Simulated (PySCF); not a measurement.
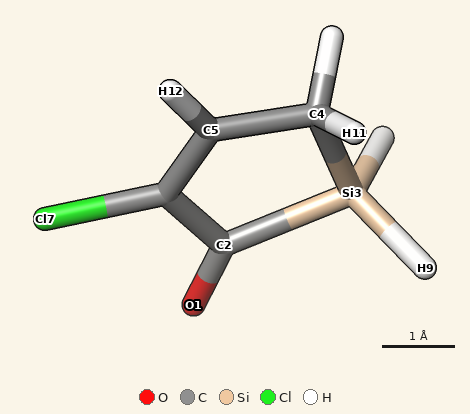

Fig. 1: The structure (stick view, seen at a tilt; atoms are numbered from 1 in the order of the input).

## Run report: C4H5ClOSi, core-level calculation

System: C4H5ClOSi.
Method: delta-SCF UKS HF, pcX-2 on the ionised atom, pcseg-1 elsewhere, spin-free X2C (PySCF 2.14.0).

The run did not end well. Figures and captions count atoms from 1; the log counts them from 0 in places.

Input file:
```
{"job": {"kind": "xps", "xc": "HF"}, "charge": 0, "multiplicity": 1}
O      2.293429    -1.192259    -0.792738
C      1.279349    -0.648451    -0.433155
Si    -0.427064    -1.393141     0.113689
C     -1.217714     0.315049     0.362027
C     -0.104976     1.285470     0.074637
C      1.103097     0.829588    -0.315430
Cl     2.440960     1.842113    -0.683171
H     -0.303784    -2.175098     1.376969
H     -1.067168    -2.219653    -0.948002
H     -1.610701     0.466834     1.381488
H     -2.067493     0.495976    -0.318531
H     -0.276434     2.362171     0.177616
```

The first line tells a small driver script what to run in PySCF; the rest is the geometry in Å.

Hardware: 1 CPU thread, shared host.

Run as:
```bash
OMP_NUM_THREADS=1 python <driver script> task.json out
```

Output:
```
ground state, core basis on atom 0 (O), 162 functions
  cycle   1  E = -979.27850554  |g| = 8.68e-01
  cycle   2  E = -979.36629507  |g| = 7.98e-01
  cycle   3  E = -979.48939814  |g| = 8.82e-02
  cycle   4  E = -979.49339270  |g| = 3.10e-02
  cycle   5  E = -979.49386681  |g| = 1.17e-02
  cycle   6  E = -979.49396919  |g| = 5.48e-03
  cycle   7  E = -979.49399049  |g| = 1.90e-03
  cycle   8  E = -979.49399306  |g| = 5.97e-04
  cycle   9  E = -979.49399331  |g| = 1.70e-04
  E(ground) = -979.49399331 Eh
hole in O 1s of atom 0
  cycle   1  E = -958.91475789  |g| = 2.20e+00
[... 14 cycles left out ...]
  E(ion) = -959.77003572 Eh   <S^2> = 0.8173   hole on atom = 1.000   binding energy = 536.716 eV
ground state, core basis on atom 1 (C), 162 functions
[... 5 cycles left out ...]
  E(ground) = -979.47311023 Eh
hole in C 1s of atom 1
[... 18 cycles left out ...]
  E(ion) = -968.69466249 Eh   <S^2> = 0.8861   hole on atom = 1.000   binding energy = 293.297 eV
ground state, core basis on atom 2 (Si), 173 functions
[... 5 cycles left out ...]
  E(ground) = -979.53218295 Eh
hole in Si 1s of atom 2
[... 10 cycles left out ...]
  E(ion) = -911.62404500 Eh   <S^2> = 0.7557   hole on atom = 1.000   binding energy = 1847.875 eV
hole in Si 2p of atom 2
[... 17 cycles left out ...]
  E(ion) = -975.60226790 Eh   <S^2> = 0.7646   hole on atom = 1.002   binding energy = 106.938 eV
  2p3/2 = 106.736 eV   2p1/2 = 107.330 eV
ground state, core basis on atom 3 (C), 162 functions
[... 5 cycles left out ...]
  E(ground) = -979.46586499 Eh
hole in C 1s of atom 3
[... 17 cycles left out ...]
  E(ion) = -968.77482950 Eh   <S^2> = 0.7899   hole on atom = 1.000   binding energy = 290.918 eV
ground state, core basis on atom 4 (C), 162 functions
[... 5 cycles left out ...]
  E(ground) = -979.46789671 Eh
hole in C 1s of atom 4
[... 50 cycles left out ...]
hole again with damping 0.5
[... 80 cycles left out ...]
hole again, all orbitals by overlap
[... 80 cycles left out ...]
  E(ion) = -968.77011549 Eh   <S^2> = 1.0592   hole on atom = 1.000   binding energy = 291.101 eV
ground state, core basis on atom 5 (C), 162 functions
[... 5 cycles left out ...]
  E(ground) = -979.47171228 Eh
hole in C 1s of atom 5
[... 19 cycles left out ...]
  E(ion) = -968.75183417 Eh   <S^2> = 1.0450   hole on atom = 1.000   binding energy = 291.703 eV
ground state, core basis on atom 6 (Cl), 173 functions
[... 6 cycles left out ...]
  E(ground) = -979.64963229 Eh
hole in Cl 1s of atom 6
[... 9 cycles left out ...]
  E(ion) = -875.65297308 Eh   <S^2> = 0.7529   hole on atom = 1.000   binding energy = 2829.893 eV
hole in Cl 2p of atom 6
[... 1 cycle left out ...]
  cycle   2  E = -972.01173254  |g| = 5.67e-01
  cycle   3  E = -972.06694736  |g| = 4.59e-02
  cycle   4  E = -972.06820289  |g| = 2.50e-02
  cycle   5  E = -972.06858473  |g| = 8.76e-03
  cycle   6  E = -972.06869610  |g| = 4.95e-03
  cycle   7  E = -972.06872906  |g| = 2.17e-03
  cycle   8  E = -972.06873793  |g| = 1.16e-03
  cycle   9  E = -972.06874055  |g| = 6.71e-04
  cycle  10  E = -972.06874204  |g| = 5.15e-04
  cycle  11  E = -972.06874322  |g| = 4.68e-04
  E(ion) = -972.06874322 Eh   <S^2> = 0.7625   hole on atom = 1.001   binding energy = 206.286 eV
  2p3/2 = 205.721 eV   2p1/2 = 207.326 eV
```

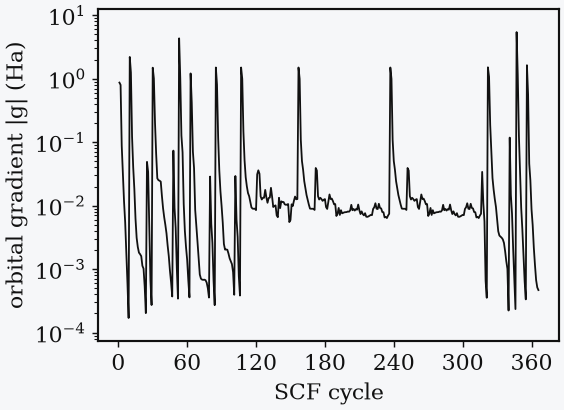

Fig. 2: Convergence of the self-consistent field: orbital gradient |g| against the SCF cycle. All cycles printed in the log are drawn one after another.

Outcome:

```json
{"quantity": "outcome", "value": "not converged"}
{"quantity": "wall time", "value": "3.7 min"}
{"quantity": "peak memory", "value": "0.68 GiB"}
```

The run did not converge. At least one of its steps failed, so the values that rest on that step are not results. The core-hole state is spin-contaminated. Checks after the run noted: C1s on atom 4: valence filled by overlap, may be an excited ion; C1s on atom 4: not converged or hole moved.

Hardware: one thread of Arm Neoverse N1. The machine was shared with other jobs.
